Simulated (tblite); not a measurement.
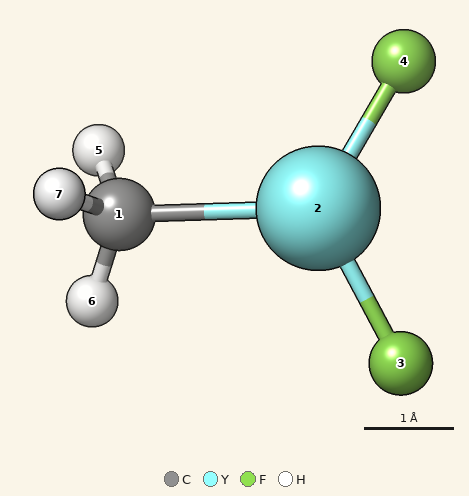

*The starting structure (ball-and-stick view, seen at a tilt; atoms are numbered from 1 in the order of the input). Sticks mark near contacts.*

# Run report: CH$_{3}$F$_{2}$Y, geometry relaxation (part 1 of 3)

System: CH$_{3}$F$_{2}$Y, SMILES [CH3][Y]([F])[F].
Method: GFN1-xTB, R-SCC (tblite 0.8.0).

The geometry comes from this level: PBE0-D4/def2-TZVP.

**Output**
```
step      energy/Eh       max grad     grad norm
   0    -15.065678811    1.041e-02    2.270e-02
   1    -15.066164803    9.559e-03    2.027e-02
   2    -15.067030120    7.543e-03    1.578e-02
   3    -15.068102488    3.628e-03    8.484e-03
   4    -15.068204545    5.173e-03    7.960e-03
   5    -15.068296032    5.146e-03    6.993e-03
   6    -15.068430514    3.602e-03    6.178e-03
   7    -15.068512600    2.787e-03    5.617e-03
   8    -15.068545104    2.043e-03    3.939e-03
   9    -15.068565730    1.086e-03    2.495e-03
  10    -15.068575457    1.086e-03    2.418e-03
  11    -15.068587020    1.056e-03    2.554e-03
  12    -15.068597630    1.201e-03    2.385e-03
  13    -15.068606915    8.756e-04    2.135e-03
  14    -15.068615463    1.348e-03    2.347e-03
  15    -15.068627888    2.162e-03    3.070e-03
  16    -15.068647432    2.729e-03    3.847e-03
  17    -15.068675090    2.574e-03    3.877e-03
  18    -15.068693366    1.410e-03    2.497e-03
  19    -15.068700787    7.250e-04    1.336e-03
  20    -15.068703435    8.825e-04    1.305e-03
  21    -15.068707458    1.017e-03    1.675e-03
  22    -15.068714175    1.093e-03    2.172e-03
  23    -15.068725063    1.325e-03    2.533e-03
  24    -15.068739487    1.161e-03    2.269e-03
  25    -15.068745434    6.973e-04    1.286e-03
  26    -15.068747514    2.698e-04    5.007e-04
  27    -15.068747855    2.237e-04    4.282e-04
  28    -15.068748218    1.738e-04    3.925e-04
  29    -15.068748572    1.269e-04    3.221e-04
  30    -15.068748793    1.279e-04    2.371e-04
  31    -15.068748888    1.181e-04    2.100e-04
  32    -15.068748969    9.462e-05    2.218e-04
  33    -15.068749103    1.186e-04    2.733e-04
  34    -15.068749332    2.028e-04    3.698e-04
  35    -15.068749731    3.110e-04    5.161e-04
  36    -15.068750425    4.489e-04    7.224e-04
  37    -15.068751619    6.201e-04    9.986e-04
  38    -15.068753646    8.205e-04    1.344e-03
  39    -15.068757005    1.025e-03    1.725e-03
  40    -15.068762344    1.165e-03    2.048e-03
  41    -15.068769722    1.074e-03    2.176e-03
  42    -15.068779038    9.530e-04    1.652e-03
  43    -15.068791220    3.070e-04    6.912e-04
  44    -15.068794991    6.355e-04    1.450e-03
  45    -15.068801048    9.776e-04    1.939e-03
  46    -15.068811179    1.139e-03    2.169e-03
  47    -15.068820471    1.476e-03    3.126e-03
  48    -15.068834555    1.017e-03    2.178e-03
  49    -15.068844382    5.906e-04    1.230e-03
  50    -15.068847027    3.710e-04    7.559e-04
  51    -15.068848091    3.347e-04    6.983e-04
  52    -15.068849075    2.896e-04    6.667e-04
  53    -15.068850497    2.796e-04    6.872e-04
  54    -15.068851742    3.815e-04    7.199e-04
  55    -15.068853624    4.340e-04    7.134e-04
  56    -15.068855676    3.566e-04    5.726e-04
  57    -15.068856739    1.882e-04    3.466e-04
  58    -15.068857005    1.192e-04    2.108e-04
  59    -15.068857070    7.630e-05    1.626e-04
  60    -15.068857122    7.152e-05    1.310e-04
  61    -15.068857170    5.539e-05    1.050e-04
  62    -15.068857194    4.004e-05    6.993e-05
  63    -15.068857202    1.714e-05    3.937e-05
converged: True - Optimization terminated successfully.
final geometry (angstrom)
C     -0.416757     0.928170    -0.171710
Y      0.371326    -1.160216     0.413919
F      2.054743    -1.117592     1.297484
F     -0.388510    -2.564554    -0.618855
H     -1.508324     0.995228    -0.273391
H     -0.112950     1.731656     0.512489
H      0.000472     1.187308    -1.159837
total energy: -15.06885720 Eh
  MO   occupation   energy/eV
   8     2.0000     -13.3450
   9     2.0000     -13.1881
  10     2.0000     -13.1487
  11     2.0000     -13.1451
  12     2.0000     -12.2468
  13     0.0000      -9.7574
  14     0.0000      -9.5020
  15     0.0000      -9.3587
  16     0.0000      -8.9088
Dipole moment: 2.6771 D, components -1.7563 1.8343 0.8469
Charges: C1=-0.2458 Y2=+0.9426 F3=-0.4472 F4=-0.4472 H5=+0.0637 H6=+0.0645 H7=+0.0694
```

**Trajectory as extended XYZ (Å, eV, eV/Å), 64 frames, from step=0 to step=63**
```
7
Properties=species:S:1:pos:R:3:forces:R:3 step=0 energy=-409.95801
C    -0.3885    0.9750   -0.2428    0.2139  -0.2026  -0.1557
Y     0.6382   -1.1211    0.0347   -0.0993  -0.3696   0.4233
F     1.9822   -1.2183    1.5038   -0.4403   0.0465  -0.5079
F    -0.5175   -2.6884   -0.3918    0.3904   0.5355   0.1214
H    -1.4835    0.9067   -0.2676   -0.0521  -0.0629   0.0369
H    -0.1317    1.6866    0.5516    0.0216  -0.0092   0.0672
H    -0.0992    1.4595   -1.1878   -0.0342   0.0622   0.0149
7
Properties=species:S:1:pos:R:3:forces:R:3 step=1 energy=-409.97123
C    -0.3863    0.9729   -0.2444    0.1367  -0.1606  -0.0722
Y     0.6372   -1.1249    0.0391   -0.1075  -0.3099   0.3868
F     1.9777   -1.2178    1.4986   -0.4039   0.0424  -0.4664
F    -0.5135   -2.6829   -0.3906    0.3589   0.4915   0.1113
H    -1.4840    0.9061   -0.2672    0.0217  -0.0674   0.0318
H    -0.1315    1.6865    0.5523    0.0161  -0.0591   0.0164
H    -0.0995    1.4601   -1.1877   -0.0221   0.0631  -0.0078
7
Properties=species:S:1:pos:R:3:forces:R:3 step=2 energy=-409.99478
C    -0.3828    0.9689   -0.2464    0.0504  -0.0948   0.0040
Y     0.6346   -1.1326    0.0486   -0.1255  -0.1741   0.3031
F     1.9678   -1.2168    1.4871   -0.3164   0.0344  -0.3683
F    -0.5047   -2.6708   -0.3878    0.2834   0.3879   0.0855
H    -1.4837    0.9044   -0.2664    0.1027  -0.0770   0.0241
H    -0.1311    1.6852    0.5528    0.0149  -0.1171  -0.0373
H    -0.1001    1.4617   -1.1878   -0.0095   0.0406  -0.0110
7
Properties=species:S:1:pos:R:3:forces:R:3 step=3 energy=-410.02396
C    -0.3760    0.9604   -0.2495   -0.0561   0.0151   0.0724
Y     0.6274   -1.1486    0.0707   -0.1715   0.1823   0.0819
F     1.9446   -1.2143    1.4604   -0.0588   0.0196  -0.0898
F    -0.4841   -2.6426   -0.3815    0.0635   0.0928   0.0013
H    -1.4807    0.9000   -0.2646    0.1865  -0.0979   0.0092
H    -0.1300    1.6803    0.5528    0.0266  -0.1836  -0.0887
H    -0.1013    1.4649   -1.1881    0.0098  -0.0283   0.0137
7
Properties=species:S:1:pos:R:3:forces:R:3 step=4 energy=-410.02673
C    -0.3748    0.9584   -0.2497   -0.0329   0.0122   0.0393
Y     0.6237   -1.1503    0.0769   -0.1747   0.2660   0.0207
F     1.9385   -1.2135    1.4530    0.0198   0.0181  -0.0067
F    -0.4785   -2.6349   -0.3800   -0.0044   0.0051  -0.0267
H    -1.4780    0.8978   -0.2641    0.1414  -0.0998   0.0067
H    -0.1295    1.6771    0.5519    0.0377  -0.1553  -0.0560
H    -0.1014    1.4654   -1.1880    0.0131  -0.0464   0.0227
7
Properties=species:S:1:pos:R:3:forces:R:3 step=5 energy=-410.02922
C    -0.3744    0.9575   -0.2494    0.0184  -0.0176  -0.0129
Y     0.6192   -1.1473    0.0804   -0.1570   0.2646   0.0001
F     1.9357   -1.2128    1.4491    0.0489   0.0203   0.0248
F    -0.4757   -2.6308   -0.3796   -0.0324  -0.0268  -0.0383
H    -1.4748    0.8952   -0.2637    0.0570  -0.0953   0.0060
H    -0.1286    1.6734    0.5508    0.0497  -0.0973   0.0017
H    -0.1014    1.4649   -1.1875    0.0153  -0.0478   0.0185
7
Properties=species:S:1:pos:R:3:forces:R:3 step=6 energy=-410.03288
C    -0.3738    0.9561   -0.2493    0.0876  -0.0612  -0.0793
Y     0.6107   -1.1382    0.0846   -0.1059   0.1852  -0.0021
F     1.9332   -1.2116    1.4450    0.0576   0.0267   0.0367
F    -0.4730   -2.6265   -0.3800   -0.0474  -0.0353  -0.0439
H    -1.4697    0.8901   -0.2631   -0.0777  -0.0822   0.0048
H    -0.1265    1.6668    0.5494    0.0651  -0.0004   0.0910
H    -0.1010    1.4633   -1.1865    0.0207  -0.0328  -0.0071
7
Properties=species:S:1:pos:R:3:forces:R:3 step=7 energy=-410.03512
C    -0.3723    0.9544   -0.2500    0.0934  -0.0598  -0.0881
Y     0.6019   -1.1272    0.0877   -0.0419   0.0561   0.0162
F     1.9325   -1.2102    1.4426    0.0401   0.0347   0.0223
F    -0.4718   -2.6240   -0.3811   -0.0411  -0.0142  -0.0400
H    -1.4661    0.8846   -0.2626   -0.1433  -0.0644   0.0025
H    -0.1238    1.6610    0.5493    0.0664   0.0547   0.1294
H    -0.1003    1.4613   -1.1858    0.0266  -0.0071  -0.0424
7
Properties=species:S:1:pos:R:3:forces:R:3 step=8 energy=-410.03600
C    -0.3710    0.9533   -0.2510    0.0434  -0.0195  -0.0470
Y     0.5980   -1.1221    0.0888   -0.0101  -0.0161   0.0300
F     1.9329   -1.2092    1.4421    0.0239   0.0386   0.0080
F    -0.4721   -2.6234   -0.3820   -0.0314   0.0048  -0.0347
H    -1.4661    0.8817   -0.2624   -0.1051  -0.0514   0.0006
H    -0.1220    1.6592    0.5506    0.0528   0.0385   0.0969
H    -0.0996    1.4605   -1.1861    0.0265   0.0051  -0.0537
7
Properties=species:S:1:pos:R:3:forces:R:3 step=9 energy=-410.03656
C    -0.3700    0.9526   -0.2520   -0.0195   0.0312   0.0036
Y     0.5958   -1.1196    0.0899    0.0064  -0.0559   0.0372
F     1.9336   -1.2081    1.4421    0.0132   0.0404  -0.0013
F    -0.4728   -2.6231   -0.3831   -0.0242   0.0176  -0.0307
H    -1.4676    0.8794   -0.2623   -0.0279  -0.0372  -0.0011
H    -0.1203    1.6587    0.5526    0.0316  -0.0030   0.0364
H    -0.0988    1.4601   -1.1872    0.0203   0.0069  -0.0442
7
Properties=species:S:1:pos:R:3:forces:R:3 step=10 energy=-410.03683
C    -0.3697    0.9527   -0.2524   -0.0423   0.0495   0.0215
Y     0.5952   -1.1197    0.0908    0.0068  -0.0558   0.0350
F     1.9340   -1.2071    1.4421    0.0127   0.0403  -0.0011
F    -0.4733   -2.6227   -0.3839   -0.0237   0.0185  -0.0299
H    -1.4687    0.8780   -0.2622    0.0173  -0.0270  -0.0014
H    -0.1192    1.6587    0.5541    0.0172  -0.0267   0.0000
H    -0.0983    1.4601   -1.1882    0.0121   0.0012  -0.0242
7
Properties=species:S:1:pos:R:3:forces:R:3 step=11 energy=-410.03714
C    -0.3699    0.9534   -0.2528   -0.0453   0.0481   0.0260
Y     0.5943   -1.1205    0.0926    0.0026  -0.0417   0.0274
F     1.9346   -1.2052    1.4418    0.0159   0.0396   0.0032
F    -0.4743   -2.6218   -0.3854   -0.0261   0.0150  -0.0301
H    -1.4698    0.8759   -0.2622    0.0543  -0.0109  -0.0008
H    -0.1175    1.6581    0.5558   -0.0003  -0.0421  -0.0332
H    -0.0974    1.4601   -1.1898   -0.0011  -0.0080   0.0076
7
Properties=species:S:1:pos:R:3:forces:R:3 step=12 energy=-410.03743
C    -0.3704    0.9546   -0.2530   -0.0229   0.0194   0.0161
Y     0.5932   -1.1215    0.0950   -0.0022  -0.0232   0.0180
F     1.9353   -1.2028    1.4415    0.0199   0.0388   0.0084
F    -0.4755   -2.6205   -0.3873   -0.0295   0.0100  -0.0305
H    -1.4702    0.8734   -0.2622    0.0618   0.0064   0.0002
H    -0.1158    1.6569    0.5572   -0.0140  -0.0378  -0.0463
H    -0.0966    1.4599   -1.1912   -0.0131  -0.0136   0.0341
7
Properties=species:S:1:pos:R:3:forces:R:3 step=13 energy=-410.03768
C    -0.3710    0.9557   -0.2530    0.0135  -0.0262   0.0008
Y     0.5918   -1.1224    0.0975   -0.0053  -0.0082   0.0102
F     1.9362   -1.1999    1.4412    0.0219   0.0378   0.0116
F    -0.4770   -2.6191   -0.3895   -0.0315   0.0067  -0.0303
H    -1.4698    0.8711   -0.2621    0.0420   0.0202   0.0015
H    -0.1143    1.6552    0.5579   -0.0209  -0.0175  -0.0387
H    -0.0960    1.4595   -1.1919   -0.0197  -0.0127   0.0450
7
Properties=species:S:1:pos:R:3:forces:R:3 step=14 energy=-410.03792
C    -0.3713    0.9563   -0.2531    0.0457  -0.0693  -0.0100
Y     0.5905   -1.1232    0.0999   -0.0055  -0.0004   0.0056
F     1.9374   -1.1968    1.4411    0.0206   0.0365   0.0115
F    -0.4788   -2.6178   -0.3919   -0.0311   0.0060  -0.0290
H    -1.4688    0.8693   -0.2620    0.0107   0.0276   0.0025
H    -0.1132    1.6534    0.5580   -0.0212   0.0067  -0.0202
H    -0.0957    1.4589   -1.1920   -0.0192  -0.0072   0.0396
7
Properties=species:S:1:pos:R:3:forces:R:3 step=15 energy=-410.03825
C    -0.3711    0.9560   -0.2531    0.0737  -0.1112  -0.0151
Y     0.5887   -1.1245    0.1032   -0.0035   0.0040   0.0018
F     1.9393   -1.1920    1.4413    0.0160   0.0341   0.0086
F    -0.4819   -2.6159   -0.3957   -0.0279   0.0075  -0.0258
H    -1.4672    0.8672   -0.2619   -0.0277   0.0314   0.0036
H    -0.1121    1.6510    0.5578   -0.0178   0.0335   0.0051
H    -0.0956    1.4581   -1.1915   -0.0129   0.0007   0.0219
7
Properties=species:S:1:pos:R:3:forces:R:3 step=16 energy=-410.03879
C    -0.3701    0.9544   -0.2533    0.0889  -0.1404  -0.0118
Y     0.5860   -1.1268    0.1084    0.0010   0.0060  -0.0025
F     1.9427   -1.1838    1.4418    0.0071   0.0293   0.0022
F    -0.4872   -2.6129   -0.4021   -0.0209   0.0110  -0.0197
H    -1.4650    0.8646   -0.2616   -0.0643   0.0311   0.0051
H    -0.1107    1.6478    0.5574   -0.0120   0.0565   0.0313
H    -0.0956    1.4567   -1.1905    0.0001   0.0065  -0.0047
7
Properties=species:S:1:pos:R:3:forces:R:3 step=17 energy=-410.03954
C    -0.3677    0.9500   -0.2534    0.0748  -0.1323   0.0025
Y     0.5822   -1.1311    0.1166    0.0082   0.0060  -0.0085
F     1.9482   -1.1703    1.4426   -0.0072   0.0203  -0.0080
F    -0.4960   -2.6079   -0.4125   -0.0081   0.0167  -0.0091
H    -1.4622    0.8611   -0.2611   -0.0832   0.0240   0.0072
H    -0.1089    1.6434    0.5570   -0.0046   0.0636   0.0488
H    -0.0957    1.4548   -1.1890    0.0200   0.0018  -0.0329
7
Properties=species:S:1:pos:R:3:forces:R:3 step=18 energy=-410.04003
C    -0.3652    0.9455   -0.2532    0.0308  -0.0725   0.0158
Y     0.5801   -1.1346    0.1222    0.0121   0.0053  -0.0131
F     1.9518   -1.1607    1.4430   -0.0144   0.0130  -0.0128
F    -0.5022   -2.6041   -0.4199    0.0003   0.0185  -0.0020
H    -1.4609    0.8593   -0.2607   -0.0575   0.0136   0.0080
H    -0.1079    1.6412    0.5569   -0.0021   0.0399   0.0365
H    -0.0956    1.4534   -1.1881    0.0308  -0.0177  -0.0324
7
Properties=species:S:1:pos:R:3:forces:R:3 step=19 energy=-410.04024
C    -0.3640    0.9429   -0.2529   -0.0075  -0.0112   0.0192
Y     0.5799   -1.1360    0.1235    0.0113   0.0057  -0.0154
F     1.9525   -1.1577    1.4429   -0.0124   0.0103  -0.0107
F    -0.5040   -2.6027   -0.4219    0.0012   0.0158  -0.0010
H    -1.4613    0.8594   -0.2605   -0.0185   0.0066   0.0076
H    -0.1079    1.6413    0.5572   -0.0037   0.0101   0.0128
H    -0.0953    1.4528   -1.1882    0.0297  -0.0373  -0.0125
7
Properties=species:S:1:pos:R:3:forces:R:3 step=20 energy=-410.04031
C    -0.3638    0.9423   -0.2526   -0.0204   0.0139   0.0167
Y     0.5804   -1.1361    0.1231    0.0091   0.0062  -0.0158
F     1.9522   -1.1577    1.4427   -0.0091   0.0102  -0.0079
F    -0.5038   -2.6025   -0.4218    0.0000   0.0137  -0.0020
H    -1.4620    0.8598   -0.2604    0.0009   0.0049   0.0068
H    -0.1081    1.6418    0.5575   -0.0055  -0.0034  -0.0001
H    -0.0948    1.4523   -1.1884    0.0250  -0.0454   0.0024
7
Properties=species:S:1:pos:R:3:forces:R:3 step=21 energy=-410.04042
C    -0.3640    0.9417   -0.2519   -0.0303   0.0369   0.0115
Y     0.5810   -1.1361    0.1224    0.0055   0.0063  -0.0157
F     1.9517   -1.1573    1.4423   -0.0046   0.0100  -0.0044
F    -0.5038   -2.6019   -0.4219   -0.0013   0.0113  -0.0032
H    -1.4628    0.8603   -0.2601    0.0204   0.0038   0.0050
H    -0.1084    1.6424    0.5579   -0.0073  -0.0159  -0.0136
H    -0.0937    1.4508   -1.1887    0.0176  -0.0523   0.0204
7
Properties=species:S:1:pos:R:3:forces:R:3 step=22 energy=-410.04060
C    -0.3643    0.9406   -0.2507   -0.0366   0.0561   0.0048
Y     0.5816   -1.1362    0.1218    0.0006   0.0054  -0.0149
F     1.9514   -1.1552    1.4418    0.0004   0.0093  -0.0004
F    -0.5047   -2.6003   -0.4229   -0.0020   0.0088  -0.0041
H    -1.4637    0.8608   -0.2595    0.0375   0.0028   0.0019
H    -0.1087    1.6428    0.5585   -0.0078  -0.0261  -0.0258
H    -0.0917    1.4475   -1.1889    0.0078  -0.0562   0.0386
```

Run time: the tblite run behind this (7 atoms in its input) took 1.4 s of wall time on one thread of Intel Xeon at 2.7 GHz. The host was shared, so the time is rough.
